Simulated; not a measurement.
# Work function of O/Li(110)

A slab of O/Li(110) between vacuum on both sides (r²SCAN, 6 × 6 k-points in the plane). The curve is the electrostatic potential energy of an electron, averaged over planes parallel to the surface; zero is the Fermi level.

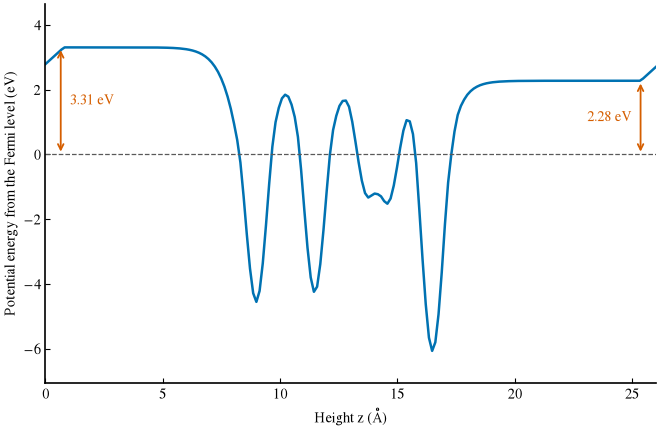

Away from the slab the potential is flat, and its height above the Fermi level is the work function: 2.28 eV on the upper face and 3.31 eV on the lower one. The difference of 1.03 eV is the step that the slab's dipole makes between its two sides. The kink at the cell's edge is the counter-step of the dipole correction. There is one O atom to 17.2 Å² of surface. O sits on the upper face alone. The lower face is bare. Near the atoms the curve depends on how their cores are smoothed; only its flat parts count here. With so few layers the work function can still change by about a tenth of an eV as the slab grows.

Unless a measurement is named, the values are calculated.

Run time: 3.8 min on 4 threads of Intel Xeon 6975P-C (Granite Rapids), shared host (relaxation of atoms and DOS, r2SCAN, Li8O, 18 atoms, k-mesh 6×6×1, cutoff 500 eV).
